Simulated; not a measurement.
## Single-point calculation, with input and output: BaO

The run: single-point calculation of BaO (4 atoms in the cell). Method and program: DFT, PBEsol, plane waves, PAW, no spin polarisation.

The structure was built on a prototype by a generator. The geometry comes from this level: r2SCAN. It belongs to a series of runs on one base structure; here: basis.ecutwfc = 500. Figures and captions count atoms from 1; the log counts them from 0 in places.

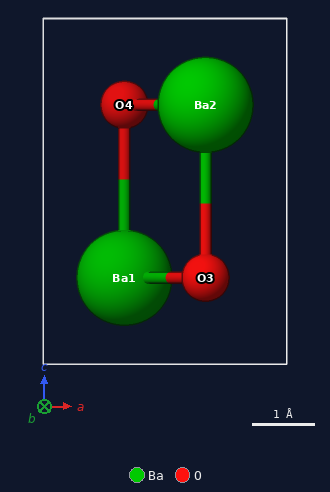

The structure (ball-and-stick view of the cell of the calculation, along the b axis; atoms are numbered from 1 in the order of the input). An atom can appear more than once, as a periodic image.

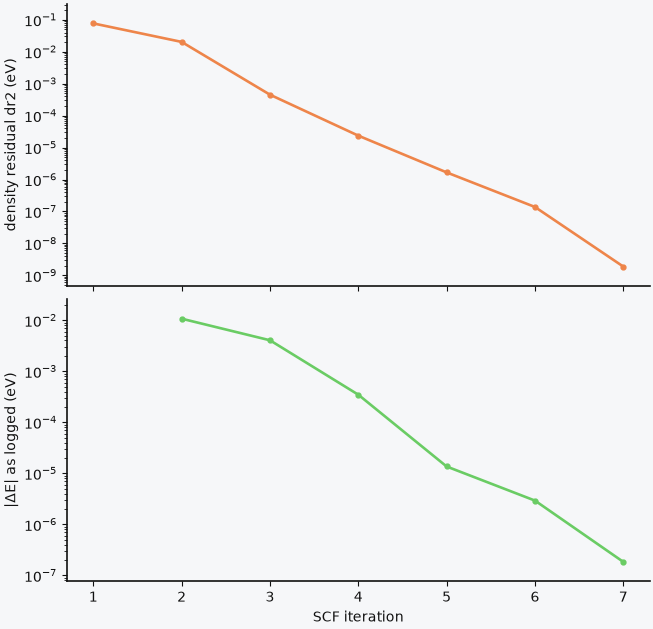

Convergence of the self-consistent field: density residual dr2 and size of the energy change against the SCF iteration. The residual falls at every step.

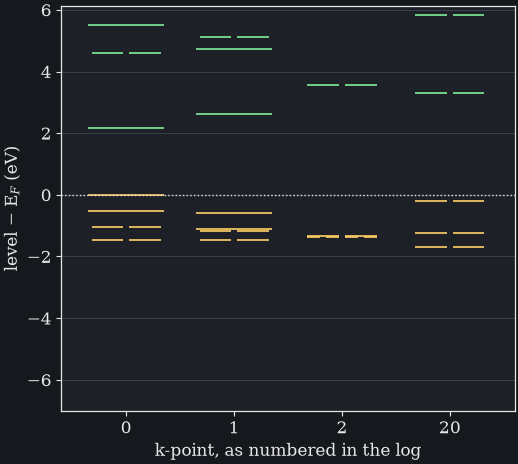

Kohn–Sham levels near the Fermi level (dotted) at the few k-points that the log prints; levels within 0.02 eV of each other stand side by side. Among these points the highest filled and lowest empty levels are 2.16 eV apart, which is the gap on the mesh.

The input and output of the run follow.

Input
```yaml
crystal:
  lattice:
    - [4.5369926256, 0.0, 0.0]
    - [-2.2684963128, 3.9291508706, 0.0]
    - [0.0, 0.0, 5.5792976476]
  atoms:
    - { symbol: Ba, position: [0.3333333333, 0.6666666667, 0.25] }
    - { symbol: Ba, position: [0.6666666667, 0.3333333333, 0.75] }
    - { symbol: O, position: [0.6666666667, 0.3333333333, 0.25] }
    - { symbol: O, position: [0.3333333333, 0.6666666667, 0.75] }
kpoints:
  mp_grid: { grid: [6, 6, 4] }
hamiltonian:
  xc: pbesol
scf:
  occupations: { method: fixed }
  n_extra_bands: 5
output:
  forces: true
  stress: true
  eigenvalues: true
basis:
  ecutwfc: 500
```

Launched with:
```bash
dft run input.yaml --threads 4 --pin off --max-ram 3686MiB --backend cpu --events-out ev --progress --plain --runs-dir out
```

What the program printed
```
scf.n_extra_bands = 5 over 16 filled bands (N_el = 32.0): the run solves 21 bands
Engine: dft, aarch64-unknown-linux-gnu
Pseudopotentials: kind: paw
Pseudopotential: Ba, paw, valence charge 10, recommended cutoff 420 eV (normal), Ba.paw
Pseudopotential: O, paw, valence charge 6, recommended cutoff 420 eV (normal), O.paw
Functional definition: PBEsol
  exchange = pbesol_x
  correlation = pbesol_c
Crystal: 4 atoms, lattice volume = 99.460 Å³
Basis set: ecut = 500 eV, 2535 PW (Γ), exchange–correlation on 72×72×90 points (8 copies of the dense FFT grid, shifted against one another)
Bands: 21, of which v1, the nominal top of the filled ones, is band 16 counted from 1 (15 counted from 0)
Symmetry: 24 space group operations
Space group: P63/mmc (ITA 194), of the structure as read, at distance tolerance 4.6e-5 Å
k-points: 21 of 144
Non-local potential: Ba, projectors of the file, l = 0: 3, l = 1: 2, l = 2: 2, l = 3: 2
Non-local potential: O, projectors of the file, l = 0: 2, l = 1: 2, l = 2: 1
PAW form: soft (Blöchl's): semilocal exchange-correlation on the pseudo side does not see the compensation charge
PAW frozen core: Ba, regenerated for the run's functional, and the local potential with it (the file was generated under x = pbe(κ = 0.804, μ = 0.2195149727645171), c = pbe(β = 0.06672455060314922))
PAW frozen core: O, regenerated for the run's functional, and the local potential with it (the file was generated under x = pbe(κ = 0.804, μ = 0.2195149727645171), c = pbe(β = 0.06672455060314922))
PAW one-centre angular grid: Ba, 194 points (default); XC on 64 Gauss nodes
PAW one-centre angular grid: O, 110 points (default); XC on 64 Gauss nodes
Initial density: superposition of atomic densities (neutral atoms: chi_scale 0, normalization atom), corrected by the library's trained network
Initial wavefunctions: pseudopotential atomic-orbital guess
Functional: x = pbesol(κ = 0.804, μ = 0.12345679012345678), c = pbesol(β = 0.046)
SCF iter   1: F=—  HF=-12852.074200 eV  |F-HF|=—  |Δ(HF+E_count)|=         —  Δρ=9.28e-3  dr2=7.71e-2  ethr=1.77e-3  ⟨swp⟩=4.5  Hψ=2126  notcnv=0  defer=60
preconditioner: auto → Resta (q_TF=auto, 2.258 Å⁻¹)  ε∞=3.7  [insulator: Δε(μ)=1.994 eV  Ē_g=12.020 eV  n_scr=22 (ndim 8)  ℏωp=19.7 eV  f_vac=0.104  ε∞_Penn≈3.7]
SCF iter   2: F=—  HF=-12852.063548 eV  |F-HF|=—  |Δ(HF+E_count)|=   1.07e-2  Δρ=4.85e-3  dr2=2.03e-2  ethr=2.41e-4  ⟨swp⟩=2.1  Hψ=936  notcnv=0  defer=61
SCF iter   3: F=—  HF=-12852.059512 eV  |F-HF|=—  |Δ(HF+E_count)|=   4.04e-3  Δρ=8.08e-4  dr2=4.52e-4  ethr=6.34e-5  ⟨swp⟩=2.0  Hψ=586  notcnv=0  defer=60
SCF iter   4: F=—  HF=-12852.059860 eV  |F-HF|=—  |Δ(HF+E_count)|=   3.47e-4  Δρ=1.31e-4  dr2=2.36e-5  ethr=1.41e-6  ⟨swp⟩=2.6  Hψ=744  notcnv=0  defer=62
SCF iter   5: F=—  HF=-12852.059873 eV  |F-HF|=—  |Δ(HF+E_count)|=   1.36e-5  Δρ=3.67e-5  dr2=1.67e-6  ethr=7.39e-8  ⟨swp⟩=2.3  Hψ=675  notcnv=0  defer=31
SCF iter   6: F=—  HF=-12852.059876 eV  |F-HF|=—  |Δ(HF+E_count)|=   2.92e-6  Δρ=8.84e-6  dr2=1.38e-7  ethr=5.20e-9  ⟨swp⟩=2.0  Hψ=669  notcnv=0  defer=33
SCF iter   7: F=-12852.059876 eV  HF=-12852.059876 eV  |F-HF|=2.26e-9  |Δ(HF+E_count)|=   1.84e-7  Δρ=1.21e-6  dr2=1.88e-9  ethr=3.13e-10  ⟨swp⟩=10.8  Hψ=2803  notcnv=0
SCF 1 converged in 7 iterations: F = -12852.059876 eV  dr2 = 1.88e-9
  greatest PAW one-centre occupation: 0.955 electrons in one spin orbital (limit 2), on the Ba atom at site 1 (counted from 0), in its partial waves of l = 0
SCF converged after 7 iterations
Free energy (F): -12852.059876 eV
Harris-Foulkes:  -12852.059876 eV  (|F-HF|=2.26e-9)
Internal energy: -12852.059876 eV  (E = F + TS)
E sigma→0 (E₀):  -12852.059876 eV
Fermi energy:    6.685910 eV
--- Per-component energies (eV) ---
  E_band       = -88.827674
  E_kinetic    = 687.381421
  E_local      = -1437.173522  (includes V_loc(G=0)·N_el)
  E_nonlocal   = 213.791716
  E_hartree    = 526.497140
  E_xc         = -482.159890
  E_vxc        = -461.721945  (∫ρ·V_xc dr)
  E_paw        = -10584.707095  (= ΣΔE_a)
  E_vpaw       = -144.100213  (= ΣTr[D̂ρ^β])
  E_aug_tail   = 0.002004  (compensation charges beyond the density's cutoff)
  E_ewald      = -1776.065093
  E_core_change = 0.373442  (= ΣΔE_core)
  E_smearing   = -0.000000  (= −TS)
  E_closure    = -0.000000  (closes the sum)
  Σ components = -12852.059876   (vs F -12852.059876, Δ=0.00e0)
--- Forces (eV/Å), atoms counted from 1 ---
  atom   1  Ba     0.00000000    -0.00000000     0.00000000
  atom   2  Ba     0.00000000     0.00000000     0.00000000
  atom   3  O      0.00000000     0.00000000     0.00000000
  atom   4  O     -0.00000000    -0.00000000     0.00000000
  max |Σ_I F_I| component: 1.85e-17 eV/Å
--- Stress (GPa, compression-positive) ---
       -1.750585       0.000000       0.000000
        0.000000      -1.750585       0.000000
        0.000000       0.000000      -1.819920
  P = ⅓ Tr σ = -1.7737 GPa (-17.737 kbar)
--- Band table (eV; the first three rows and the last of 21) ---
  k-point 0: bands = ["-18.9808", "-18.6543", "-8.4553", "-8.2577", "-4.9657", "-4.2594", "-4.2594", "-3.7855", "-3.7855", "-3.4847", "5.2162", "5.2162", "5.6390", "5.6390", "6.1683", "6.6784", "8.8379", "11.2990", "11.2990", "12.1847", "13.1854"]
  k-point 1: bands = ["-18.9331", "-18.7021", "-8.5246", "-8.3729", "-4.5507", "-4.1914", "-4.1914", "-3.8561", "-3.8561", "-3.4733", "5.2176", "5.2176", "5.5203", "5.5203", "5.5906", "6.1067", "9.3059", "11.4312", "11.8211", "11.8211", "13.4406"]
  k-point 2: bands = ["-18.8176", "-18.8176", "-8.5336", "-8.5336", "-4.0251", "-4.0251", "-4.0251", "-4.0251", "-3.8034", "-3.8034", "5.3126", "5.3126", "5.3126", "5.3126", "5.3586", "5.3586", "10.2359", "10.2359", "12.8681", "12.8681", "12.8681"]
  k-point 20: bands = ["-18.7575", "-18.7575", "-9.0309", "-9.0309", "-4.3667", "-4.3667", "-3.7236", "-3.7236", "-3.3603", "-3.3603", "5.0014", "5.0014", "5.4625", "5.4625", "6.4780", "6.4780", "9.9895", "9.9895", "12.5123", "12.5123", "12.9709"]
```

Results in brief

```csv
quantity,value
outcome,converged
space group (tolerance 0.01 Å),P6₃/mmc (194)
electrons treated,32
free energy,−12852.0599 eV
Fermi energy,6.686 eV
gap on the k-point mesh,2.15 eV
pressure,−1.77 GPa
largest force (length of the vector),under 0.001 eV/Å
hardware,"4 threads of Arm Neoverse N1, 112 GiB of memory available, shared host"
wall time,2 s (CPU time 6.9 s)
peak memory,0.42 GiB
```

Notes

Settings chosen away from the usual ones: basis.ecutwfc = 500.
